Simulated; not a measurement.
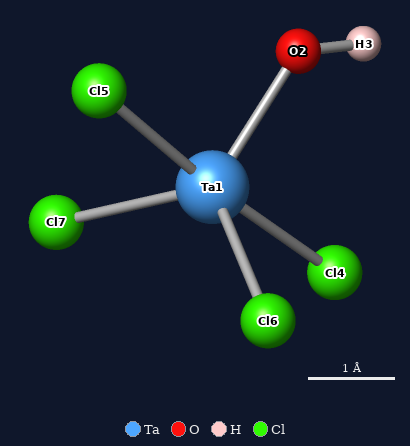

Figure 1. The input geometry (ball-and-stick view, seen at a tilt; atoms are numbered from 1 in the order of the input). Sticks mark near contacts. Bond lengths as drawn: Cl–Ta 2.31 to 2.37 Å, H–O 0.98 Å and O–Ta 1.90 Å.

# TaHCl4O: molecular dynamics (part 1 of 3)

System: TaHCl4O.
Method: RKS PBE/def2-SVP.

It belongs to a series of runs on one base structure; here: dynamics from the start. Figures and captions count atoms from 1; the log counts them from 0 in places.

### Input file
```yaml
crystal:
  periodic: [false, false, false]
  atoms:
    - { symbol: Ta, position_ang: [-0.03964, -0.057405, -0.021393] }
    - { symbol: O, position_ang: [1.852641, -0.159273, -0.00124] }
    - { symbol: H, position_ang: [2.392521, -0.199011, 0.81219] }
    - { symbol: Cl, position_ang: [0.043603, -0.097361, 2.346691] }
    - { symbol: Cl, position_ang: [0.043847, -0.026559, -2.360734] }
    - { symbol: Cl, position_ang: [-1.085032, 2.003173, 0.038793] }
    - { symbol: Cl, position_ang: [-1.300839, -1.994364, -0.024007] }
basis:
  gaussian: { orbitals: def2-SVP }
hamiltonian:
  xc: pbe
md:
  timestep: 0.5
  n_steps: 250
  ensemble: nve
  temperature: 700.0
  initial_velocities: maxwell_boltzmann
  seed: 485290
```

Command:
```bash
dft run input.yaml --threads 4 --pin off --max-ram 5120MiB --backend cpu --events-out ev --progress --plain --runs-dir out
```

### What the program printed
```
Engine: dft, aarch64-unknown-linux-gnu
Functional definition: PBE
  parameter kappa = 0.804
  parameter beta = 0.06672455060314922
  exchange = pbe_x(kappa = kappa, mu = beta*pi^2/3)
  correlation = pbe_c(beta = beta)
1285 factors; their error is unknown
mean field evaluation 1: about -53668.1483 eV, gradient 6.0e1 eV
mean field evaluation 2: about -53496.9119 eV, gradient 2.5e2 eV
mean field evaluation 4: about -53674.1701 eV, gradient 1.9e1 eV
mean field evaluation 8: about -53675.0977 eV, gradient 3.1e-1 eV
mean field evaluation 16: about -53675.0249 eV, gradient 2.7e-3 eV
mean field -53675.02488111 eV, -1972.5207821422 hartree, gradient 4.7e-5 eV, S^2 0.000000; 0 other end points of the search recorded, 0 dependent functions left out
the calculation of the forces begins
reference -53675.02494358 eV, -1972.5207844379 hartree; 45, 45 occupied and 78, 78 virtual orbitals, 1285 factors
md step     0: t =     0.00 fs  T =   700.0 K  F+E_penalty+E_count = -53675.02488111 eV  E_kin = 0.452410 eV  conserved = -53674.57247111 eV  (29 SCF iters)
these checks for a lower state are left out or cut short: starts, cluster_reference, orbital_swaps, neighbouring_geometries, increment
1285 factors; their error is unknown
mean field -53675.02412431 eV, -1972.5207543302 hartree, gradient 1.4e-5 eV, S^2 0.000000; 0 other end points of the search recorded, 0 dependent functions left out
the calculation of the forces begins
reference -53675.02418676 eV, -1972.5207566255 hartree; 45, 45 occupied and 78, 78 virtual orbitals, 1285 factors
md step     1: t =     0.50 fs  T =   698.9 K  F+E_penalty+E_count = -53675.02412431 eV  E_kin = 0.451678 eV  conserved = -53674.57244625 eV  (31 SCF iters)
[... from here on the SCF iterations and repeated set-up lines of each step are left out, up to the last step ...]
md step     2: t =     1.00 fs  T =   695.6 K  F+E_penalty+E_count = -53675.02199414 eV  E_kin = 0.449573 eV  conserved = -53674.57242120 eV  (31 SCF iters)
md step     3: t =     1.50 fs  T =   690.7 K  F+E_penalty+E_count = -53675.01882289 eV  E_kin = 0.446414 eV  conserved = -53674.57240889 eV  (31 SCF iters)
md step     4: t =     2.00 fs  T =   684.5 K  F+E_penalty+E_count = -53675.01478153 eV  E_kin = 0.442367 eV  conserved = -53674.57241493 eV  (31 SCF iters)
md step     5: t =     2.50 fs  T =   676.7 K  F+E_penalty+E_count = -53675.00979546 eV  E_kin = 0.437361 eV  conserved = -53674.57243484 eV  (31 SCF iters)
md step     6: t =     3.00 fs  T =   667.1 K  F+E_penalty+E_count = -53675.00361024 eV  E_kin = 0.431154 eV  conserved = -53674.57245642 eV  (31 SCF iters)
md step     7: t =     3.50 fs  T =   655.3 K  F+E_penalty+E_count = -53674.99596671 eV  E_kin = 0.423500 eV  conserved = -53674.57246704 eV  (31 SCF iters)
md step     8: t =     4.00 fs  T =   641.1 K  F+E_penalty+E_count = -53674.98678160 eV  E_kin = 0.414321 eV  conserved = -53674.57246071 eV  (31 SCF iters)
md step     9: t =     4.50 fs  T =   624.8 K  F+E_penalty+E_count = -53674.97623575 eV  E_kin = 0.403797 eV  conserved = -53674.57243908 eV  (31 SCF iters)
md step    10: t =     5.00 fs  T =   607.0 K  F+E_penalty+E_count = -53674.96473811 eV  E_kin = 0.392328 eV  conserved = -53674.57241036 eV  (31 SCF iters)
md step    11: t =     5.50 fs  T =   588.6 K  F+E_penalty+E_count = -53674.95279152 eV  E_kin = 0.380406 eV  conserved = -53674.57238516 eV  (31 SCF iters)
md step    12: t =     6.00 fs  T =   570.1 K  F+E_penalty+E_count = -53674.94082526 eV  E_kin = 0.368454 eV  conserved = -53674.57237176 eV  (31 SCF iters)
md step    13: t =     6.50 fs  T =   551.9 K  F+E_penalty+E_count = -53674.92906244 eV  E_kin = 0.356689 eV  conserved = -53674.57237374 eV  (31 SCF iters)
md step    14: t =     7.00 fs  T =   533.9 K  F+E_penalty+E_count = -53674.91746569 eV  E_kin = 0.345077 eV  conserved = -53674.57238821 eV  (31 SCF iters)
md step    15: t =     7.50 fs  T =   515.8 K  F+E_penalty+E_count = -53674.90578117 eV  E_kin = 0.333374 eV  conserved = -53674.57240766 eV  (31 SCF iters)
md step    16: t =     8.00 fs  T =   497.0 K  F+E_penalty+E_count = -53674.89366428 eV  E_kin = 0.321242 eV  conserved = -53674.57242183 eV  (31 SCF iters)
md step    17: t =     8.50 fs  T =   477.2 K  F+E_penalty+E_count = -53674.88084798 eV  E_kin = 0.308427 eV  conserved = -53674.57242125 eV  (31 SCF iters)
md step    18: t =     9.00 fs  T =   456.3 K  F+E_penalty+E_count = -53674.86729212 eV  E_kin = 0.294890 eV  conserved = -53674.57240227 eV  (32 SCF iters)
md step    19: t =     9.50 fs  T =   434.6 K  F+E_penalty+E_count = -53674.85324528 eV  E_kin = 0.280876 eV  conserved = -53674.57236917 eV  (31 SCF iters)
md step    20: t =    10.00 fs  T =   412.9 K  F+E_penalty+E_count = -53674.83918168 eV  E_kin = 0.266848 eV  conserved = -53674.57233337 eV  (31 SCF iters)
md step    21: t =    10.50 fs  T =   392.0 K  F+E_penalty+E_count = -53674.82562905 eV  E_kin = 0.253321 eV  conserved = -53674.57230812 eV  (31 SCF iters)
md step    22: t =    11.00 fs  T =   372.4 K  F+E_penalty+E_count = -53674.81296716 eV  E_kin = 0.240666 eV  conserved = -53674.57230148 eV  (31 SCF iters)
md step    23: t =    11.50 fs  T =   354.3 K  F+E_penalty+E_count = -53674.80130205 eV  E_kin = 0.228990 eV  conserved = -53674.57231246 eV  (31 SCF iters)
md step    24: t =    12.00 fs  T =   337.5 K  F+E_penalty+E_count = -53674.79048111 eV  E_kin = 0.218150 eV  conserved = -53674.57233122 eV  (31 SCF iters)
md step    25: t =    12.50 fs  T =   321.7 K  F+E_penalty+E_count = -53674.78023741 eV  E_kin = 0.207892 eV  conserved = -53674.57234529 eV  (31 SCF iters)
md step    26: t =    13.00 fs  T =   306.4 K  F+E_penalty+E_count = -53674.77037669 eV  E_kin = 0.198031 eV  conserved = -53674.57234600 eV  (31 SCF iters)
md step    27: t =    13.50 fs  T =   291.8 K  F+E_penalty+E_count = -53674.76090934 eV  E_kin = 0.188577 eV  conserved = -53674.57233232 eV  (31 SCF iters)
md step    28: t =    14.00 fs  T =   278.1 K  F+E_penalty+E_count = -53674.75206932 eV  E_kin = 0.179760 eV  conserved = -53674.57230935 eV  (31 SCF iters)
md step    29: t =    14.50 fs  T =   266.0 K  F+E_penalty+E_count = -53674.74422915 eV  E_kin = 0.171942 eV  conserved = -53674.57228676 eV  (31 SCF iters)
md step    30: t =    15.00 fs  T =   256.0 K  F+E_penalty+E_count = -53674.73775414 eV  E_kin = 0.165481 eV  conserved = -53674.57227293 eV  (30 SCF iters)
md step    31: t =    15.50 fs  T =   248.5 K  F+E_penalty+E_count = -53674.73286575 eV  E_kin = 0.160593 eV  conserved = -53674.57227318 eV  (32 SCF iters)
md step    32: t =    16.00 fs  T =   243.3 K  F+E_penalty+E_count = -53674.72955930 eV  E_kin = 0.157272 eV  conserved = -53674.57228738 eV  (32 SCF iters)
md step    33: t =    16.50 fs  T =   240.3 K  F+E_penalty+E_count = -53674.72760659 eV  E_kin = 0.155297 eV  conserved = -53674.57231008 eV  (32 SCF iters)
md step    34: t =    17.00 fs  T =   238.8 K  F+E_penalty+E_count = -53674.72664175 eV  E_kin = 0.154309 eV  conserved = -53674.57233238 eV  (32 SCF iters)
md step    35: t =    17.50 fs  T =   238.2 K  F+E_penalty+E_count = -53674.72630203 eV  E_kin = 0.153957 eV  conserved = -53674.57234506 eV  (32 SCF iters)
md step    36: t =    18.00 fs  T =   238.3 K  F+E_penalty+E_count = -53674.72637175 eV  E_kin = 0.154029 eV  conserved = -53674.57234272 eV  (32 SCF iters)
md step    37: t =    18.50 fs  T =   239.1 K  F+E_penalty+E_count = -53674.72686531 eV  E_kin = 0.154538 eV  conserved = -53674.57232706 eV  (32 SCF iters)
md step    38: t =    19.00 fs  T =   240.9 K  F+E_penalty+E_count = -53674.72800079 eV  E_kin = 0.155694 eV  conserved = -53674.57230720 eV  (31 SCF iters)
md step    39: t =    19.50 fs  T =   244.1 K  F+E_penalty+E_count = -53674.73006154 eV  E_kin = 0.157766 eV  conserved = -53674.57229564 eV  (33 SCF iters)
md step    40: t =    20.00 fs  T =   249.0 K  F+E_penalty+E_count = -53674.73320735 eV  E_kin = 0.160905 eV  conserved = -53674.57230199 eV  (32 SCF iters)
md step    41: t =    20.50 fs  T =   255.3 K  F+E_penalty+E_count = -53674.73733496 eV  E_kin = 0.165008 eV  conserved = -53674.57232670 eV  (31 SCF iters)
md step    42: t =    21.00 fs  T =   262.6 K  F+E_penalty+E_count = -53674.74207283 eV  E_kin = 0.169712 eV  conserved = -53674.57236088 eV  (32 SCF iters)
md step    43: t =    21.50 fs  T =   270.0 K  F+E_penalty+E_count = -53674.74691764 eV  E_kin = 0.174526 eV  conserved = -53674.57239117 eV  (32 SCF iters)
md step    44: t =    22.00 fs  T =   277.0 K  F+E_penalty+E_count = -53674.75143909 eV  E_kin = 0.179033 eV  conserved = -53674.57240622 eV  (31 SCF iters)
md step    45: t =    22.50 fs  T =   283.2 K  F+E_penalty+E_count = -53674.75544813 eV  E_kin = 0.183046 eV  conserved = -53674.57240256 eV  (32 SCF iters)
md step    46: t =    23.00 fs  T =   288.8 K  F+E_penalty+E_count = -53674.75904890 eV  E_kin = 0.186664 eV  conserved = -53674.57238470 eV  (32 SCF iters)
md step    47: t =    23.50 fs  T =   294.3 K  F+E_penalty+E_count = -53674.76256433 eV  E_kin = 0.190202 eV  conserved = -53674.57236242 eV  (32 SCF iters)
md step    48: t =    24.00 fs  T =   300.2 K  F+E_penalty+E_count = -53674.76637880 eV  E_kin = 0.194033 eV  conserved = -53674.57234625 eV  (32 SCF iters)
md step    49: t =    24.50 fs  T =   307.0 K  F+E_penalty+E_count = -53674.77076729 eV  E_kin = 0.198424 eV  conserved = -53674.57234365 eV  (32 SCF iters)
md step    50: t =    25.00 fs  T =   314.7 K  F+E_penalty+E_count = -53674.77577374 eV  E_kin = 0.203417 eV  conserved = -53674.57235640 eV  (31 SCF iters)
md step    51: t =    25.50 fs  T =   323.1 K  F+E_penalty+E_count = -53674.78117989 eV  E_kin = 0.208800 eV  conserved = -53674.57238031 eV  (32 SCF iters)
md step    52: t =    26.00 fs  T =   331.4 K  F+E_penalty+E_count = -53674.78657328 eV  E_kin = 0.214167 eV  conserved = -53674.57240606 eV  (32 SCF iters)
md step    53: t =    26.50 fs  T =   339.0 K  F+E_penalty+E_count = -53674.79149469 eV  E_kin = 0.219072 eV  conserved = -53674.57242278 eV  (32 SCF iters)
md step    54: t =    27.00 fs  T =   345.3 K  F+E_penalty+E_count = -53674.79561136 eV  E_kin = 0.223189 eV  conserved = -53674.57242251 eV  (31 SCF iters)
md step    55: t =    27.50 fs  T =   350.4 K  F+E_penalty+E_count = -53674.79884495 eV  E_kin = 0.226440 eV  conserved = -53674.57240489 eV  (32 SCF iters)
md step    56: t =    28.00 fs  T =   354.3 K  F+E_penalty+E_count = -53674.80138625 eV  E_kin = 0.229008 eV  conserved = -53674.57237786 eV  (32 SCF iters)
md step    57: t =    28.50 fs  T =   357.8 K  F+E_penalty+E_count = -53674.80357880 eV  E_kin = 0.231223 eV  conserved = -53674.57235581 eV  (31 SCF iters)
md step    58: t =    29.00 fs  T =   361.1 K  F+E_penalty+E_count = -53674.80571662 eV  E_kin = 0.233366 eV  conserved = -53674.57235015 eV  (31 SCF iters)
md step    59: t =    29.50 fs  T =   364.4 K  F+E_penalty+E_count = -53674.80787309 eV  E_kin = 0.235509 eV  conserved = -53674.57236396 eV  (31 SCF iters)
md step    60: t =    30.00 fs  T =   367.4 K  F+E_penalty+E_count = -53674.80985938 eV  E_kin = 0.237470 eV  conserved = -53674.57238913 eV  (32 SCF iters)
md step    61: t =    30.50 fs  T =   369.7 K  F+E_penalty+E_count = -53674.81134470 eV  E_kin = 0.238933 eV  conserved = -53674.57241162 eV  (31 SCF iters)
md step    62: t =    31.00 fs  T =   370.8 K  F+E_penalty+E_count = -53674.81206519 eV  E_kin = 0.239647 eV  conserved = -53674.57241867 eV  (31 SCF iters)
md step    63: t =    31.50 fs  T =   370.7 K  F+E_penalty+E_count = -53674.81200445 eV  E_kin = 0.239598 eV  conserved = -53674.57240613 eV  (31 SCF iters)
md step    64: t =    32.00 fs  T =   369.9 K  F+E_penalty+E_count = -53674.81144849 eV  E_kin = 0.239069 eV  conserved = -53674.57237901 eV  (31 SCF iters)
md step    65: t =    32.50 fs  T =   369.1 K  F+E_penalty+E_count = -53674.81089841 eV  E_kin = 0.238550 eV  conserved = -53674.57234844 eV  (31 SCF iters)
md step    66: t =    33.00 fs  T =   369.1 K  F+E_penalty+E_count = -53674.81088943 eV  E_kin = 0.238563 eV  conserved = -53674.57232627 eV  (31 SCF iters)
md step    67: t =    33.50 fs  T =   370.5 K  F+E_penalty+E_count = -53674.81179816 eV  E_kin = 0.239478 eV  conserved = -53674.57232059 eV  (31 SCF iters)
md step    68: t =    34.00 fs  T =   373.5 K  F+E_penalty+E_count = -53674.81371299 eV  E_kin = 0.241380 eV  conserved = -53674.57233257 eV  (31 SCF iters)
md step    69: t =    34.50 fs  T =   377.6 K  F+E_penalty+E_count = -53674.81641501 eV  E_kin = 0.244059 eV  conserved = -53674.57235610 eV  (31 SCF iters)
md step    70: t =    35.00 fs  T =   382.3 K  F+E_penalty+E_count = -53674.81947765 eV  E_kin = 0.247098 eV  conserved = -53674.57237960 eV  (31 SCF iters)
md step    71: t =    35.50 fs  T =   386.9 K  F+E_penalty+E_count = -53674.82245276 eV  E_kin = 0.250062 eV  conserved = -53674.57239065 eV  (31 SCF iters)
md step    72: t =    36.00 fs  T =   391.0 K  F+E_penalty+E_count = -53674.82507167 eV  E_kin = 0.252690 eV  conserved = -53674.57238177 eV  (31 SCF iters)
md step    73: t =    36.50 fs  T =   394.6 K  F+E_penalty+E_count = -53674.82736940 eV  E_kin = 0.255014 eV  conserved = -53674.57235529 eV  (31 SCF iters)
md step    74: t =    37.00 fs  T =   398.2 K  F+E_penalty+E_count = -53674.82965881 eV  E_kin = 0.257335 eV  conserved = -53674.57232372 eV  (31 SCF iters)
md step    75: t =    37.50 fs  T =   402.4 K  F+E_penalty+E_count = -53674.83235109 eV  E_kin = 0.260047 eV  conserved = -53674.57230411 eV  (31 SCF iters)
md step    76: t =    38.00 fs  T =   407.6 K  F+E_penalty+E_count = -53674.83571011 eV  E_kin = 0.263403 eV  conserved = -53674.57230692 eV  (29 SCF iters)
md step    77: t =    38.50 fs  T =   413.7 K  F+E_penalty+E_count = -53674.83968998 eV  E_kin = 0.267359 eV  conserved = -53674.57233145 eV  (31 SCF iters)
md step    78: t =    39.00 fs  T =   420.2 K  F+E_penalty+E_count = -53674.84395244 eV  E_kin = 0.271588 eV  conserved = -53674.57236457 eV  (31 SCF iters)
md step    79: t =    39.50 fs  T =   426.5 K  F+E_penalty+E_count = -53674.84806019 eV  E_kin = 0.275671 eV  conserved = -53674.57238928 eV  (31 SCF iters)
md step    80: t =    40.00 fs  T =   432.2 K  F+E_penalty+E_count = -53674.85172375 eV  E_kin = 0.279329 eV  conserved = -53674.57239441 eV  (31 SCF iters)
md step    81: t =    40.50 fs  T =   437.2 K  F+E_penalty+E_count = -53674.85495941 eV  E_kin = 0.282580 eV  conserved = -53674.57237982 eV  (32 SCF iters)
md step    82: t =    41.00 fs  T =   442.1 K  F+E_penalty+E_count = -53674.85808099 eV  E_kin = 0.285726 eV  conserved = -53674.57235494 eV  (31 SCF iters)
md step    83: t =    41.50 fs  T =   447.5 K  F+E_penalty+E_count = -53674.86154519 eV  E_kin = 0.289212 eV  conserved = -53674.57233323 eV  (31 SCF iters)
md step    84: t =    42.00 fs  T =   454.0 K  F+E_penalty+E_count = -53674.86573419 eV  E_kin = 0.293408 eV  conserved = -53674.57232582 eV  (31 SCF iters)
md step    85: t =    42.50 fs  T =   461.8 K  F+E_penalty+E_count = -53674.87077430 eV  E_kin = 0.298436 eV  conserved = -53674.57233786 eV  (31 SCF iters)
md step    86: t =    43.00 fs  T =   470.5 K  F+E_penalty+E_count = -53674.87645886 eV  E_kin = 0.304093 eV  conserved = -53674.57236547 eV  (30 SCF iters)
md step    87: t =    43.50 fs  T =   479.5 K  F+E_penalty+E_count = -53674.88230840 eV  E_kin = 0.309911 eV  conserved = -53674.57239783 eV  (31 SCF iters)
md step    88: t =    44.00 fs  T =   487.9 K  F+E_penalty+E_count = -53674.88774466 eV  E_kin = 0.315324 eV  conserved = -53674.57242093 eV  (30 SCF iters)
md step    89: t =    44.50 fs  T =   495.0 K  F+E_penalty+E_count = -53674.89231470 eV  E_kin = 0.319891 eV  conserved = -53674.57242415 eV  (31 SCF iters)
md step    90: t =    45.00 fs  T =   500.5 K  F+E_penalty+E_count = -53674.89586619 eV  E_kin = 0.323461 eV  conserved = -53674.57240541 eV  (30 SCF iters)
md step    91: t =    45.50 fs  T =   504.7 K  F+E_penalty+E_count = -53674.89858480 eV  E_kin = 0.326210 eV  conserved = -53674.57237482 eV  (31 SCF iters)
md step    92: t =    46.00 fs  T =   508.3 K  F+E_penalty+E_count = -53674.90085486 eV  E_kin = 0.328505 eV  conserved = -53674.57234956 eV  (31 SCF iters)
md step    93: t =    46.50 fs  T =   511.6 K  F+E_penalty+E_count = -53674.90301011 eV  E_kin = 0.330666 eV  conserved = -53674.57234430 eV  (31 SCF iters)
md step    94: t =    47.00 fs  T =   514.9 K  F+E_penalty+E_count = -53674.90511674 eV  E_kin = 0.332754 eV  conserved = -53674.57236227 eV  (31 SCF iters)
md step    95: t =    47.50 fs  T =   517.6 K  F+E_penalty+E_count = -53674.90692429 eV  E_kin = 0.334531 eV  conserved = -53674.57239360 eV  (31 SCF iters)
md step    96: t =    48.00 fs  T =   519.3 K  F+E_penalty+E_count = -53674.90801384 eV  E_kin = 0.335593 eV  conserved = -53674.57242093 eV  (31 SCF iters)
md step    97: t =    48.50 fs  T =   519.3 K  F+E_penalty+E_count = -53674.90805097 eV  E_kin = 0.335621 eV  conserved = -53674.57243016 eV  (31 SCF iters)
md step    98: t =    49.00 fs  T =   517.7 K  F+E_penalty+E_count = -53674.90698953 eV  E_kin = 0.334572 eV  conserved = -53674.57241769 eV  (31 SCF iters)
md step    99: t =    49.50 fs  T =   514.8 K  F+E_penalty+E_count = -53674.90511948 eV  E_kin = 0.332729 eV  conserved = -53674.57239027 eV  (31 SCF iters)
md step   100: t =    50.00 fs  T =   511.5 K  F+E_penalty+E_count = -53674.90295179 eV  E_kin = 0.330591 eV  conserved = -53674.57236072 eV  (31 SCF iters)
md step   101: t =    50.50 fs  T =   508.5 K  F+E_penalty+E_count = -53674.90100995 eV  E_kin = 0.328668 eV  conserved = -53674.57234146 eV  (31 SCF iters)
md step   102: t =    51.00 fs  T =   506.4 K  F+E_penalty+E_count = -53674.89962711 eV  E_kin = 0.327287 eV  conserved = -53674.57233986 eV  (32 SCF iters)
md step   103: t =    51.50 fs  T =   505.1 K  F+E_penalty+E_count = -53674.89882814 eV  E_kin = 0.326473 eV  conserved = -53674.57235549 eV  (31 SCF iters)
md step   104: t =    52.00 fs  T =   504.3 K  F+E_penalty+E_count = -53674.89833745 eV  E_kin = 0.325957 eV  conserved = -53674.57238018 eV  (31 SCF iters)
md step   105: t =    52.50 fs  T =   503.3 K  F+E_penalty+E_count = -53674.89770803 eV  E_kin = 0.325306 eV  conserved = -53674.57240175 eV  (31 SCF iters)
md step   106: t =    53.00 fs  T =   501.5 K  F+E_penalty+E_count = -53674.89652051 eV  E_kin = 0.324112 eV  conserved = -53674.57240845 eV  (31 SCF iters)
md step   107: t =    53.50 fs  T =   498.5 K  F+E_penalty+E_count = -53674.89457287 eV  E_kin = 0.322178 eV  conserved = -53674.57239520 eV  (31 SCF iters)
md step   108: t =    54.00 fs  T =   494.5 K  F+E_penalty+E_count = -53674.89196863 eV  E_kin = 0.319601 eV  conserved = -53674.57236714 eV  (31 SCF iters)
md step   109: t =    54.50 fs  T =   490.0 K  F+E_penalty+E_count = -53674.88905010 eV  E_kin = 0.316712 eV  conserved = -53674.57233847 eV  (31 SCF iters)
md step   110: t =    55.00 fs  T =   485.6 K  F+E_penalty+E_count = -53674.88619820 eV  E_kin = 0.313874 eV  conserved = -53674.57232436 eV  (30 SCF iters)
md step   111: t =    55.50 fs  T =   481.6 K  F+E_penalty+E_count = -53674.88360912 eV  E_kin = 0.311276 eV  conserved = -53674.57233298 eV  (31 SCF iters)
md step   112: t =    56.00 fs  T =   477.8 K  F+E_penalty+E_count = -53674.88117783 eV  E_kin = 0.308818 eV  conserved = -53674.57235984 eV  (31 SCF iters)
md step   113: t =    56.50 fs  T =   473.7 K  F+E_penalty+E_count = -53674.87856372 eV  E_kin = 0.306173 eV  conserved = -53674.57239100 eV  (31 SCF iters)
md step   114: t =    57.00 fs  T =   468.8 K  F+E_penalty+E_count = -53674.87539476 eV  E_kin = 0.302984 eV  conserved = -53674.57241099 eV  (31 SCF iters)
md step   115: t =    57.50 fs  T =   462.8 K  F+E_penalty+E_count = -53674.87148818 eV  E_kin = 0.299077 eV  conserved = -53674.57241159 eV  (31 SCF iters)
md step   116: t =    58.00 fs  T =   455.8 K  F+E_penalty+E_count = -53674.86696508 eV  E_kin = 0.294571 eV  conserved = -53674.57239449 eV  (31 SCF iters)
md step   117: t =    58.50 fs  T =   448.5 K  F+E_penalty+E_count = -53674.86221236 eV  E_kin = 0.289843 eV  conserved = -53674.57236920 eV  (31 SCF iters)
md step   118: t =    59.00 fs  T =   441.6 K  F+E_penalty+E_count = -53674.85772507 eV  E_kin = 0.285377 eV  conserved = -53674.57234783 eV  (31 SCF iters)
md step   119: t =    59.50 fs  T =   435.7 K  F+E_penalty+E_count = -53674.85390874 eV  E_kin = 0.281569 eV  conserved = -53674.57233984 eV  (31 SCF iters)
md step   120: t =    60.00 fs  T =   431.0 K  F+E_penalty+E_count = -53674.85092294 eV  E_kin = 0.278574 eV  conserved = -53674.57234936 eV  (30 SCF iters)
md step   121: t =    60.50 fs  T =   427.4 K  F+E_penalty+E_count = -53674.84861755 eV  E_kin = 0.276244 eV  conserved = -53674.57237326 eV  (31 SCF iters)
```

Time and hardware: the PBE/def2-SVP dynamics run behind this (7 atoms in its input) needed 6.7 min of wall time on 4 threads of Arm Neoverse V2, with a peak memory of 0.2 GiB. The host was shared, so the time is rough. The program was a development build.
